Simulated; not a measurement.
```xyz
4

Br    1.2981    2.2243   -0.2147
N    -1.6607    1.6543    1.4457
Si   -0.8936    2.1157    0.0633
H    -1.6179    2.5148   -1.1647
```

Geometry: B3LYP/6-31G*.

These are results of isolated molecule in a Gaussian basis; Kohn-Sham density functional theory, functional PBE0, not measurements.

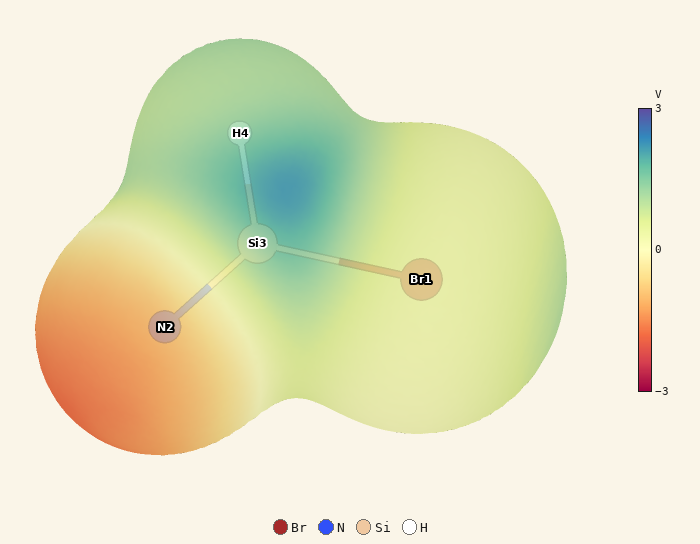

BrHNSi (SMILES [N]=[SiH]Br) (doublet). The molecular electrostatic potential painted on the density surface at 0.002 e/bohr³, seen across its widest extent; the colour scale runs from red (negative) to blue (positive).

### Describe the electrostatic potential map.

The most negative region (about −1.7 V) lies over N2, the most positive (about +2.1 V) over Si3. Br1 shows a σ-hole: about +1.0 V at the tip opposite its bond, against about +0.2 V on its flanks. N2 is a likely acceptor of a hydrogen bond.

Time and hardware: the run behind this (4 atoms in its input) took 14 s (wall time) on one thread of Arm Neoverse V1. The host was shared, so the time is rough. The program was a development build.
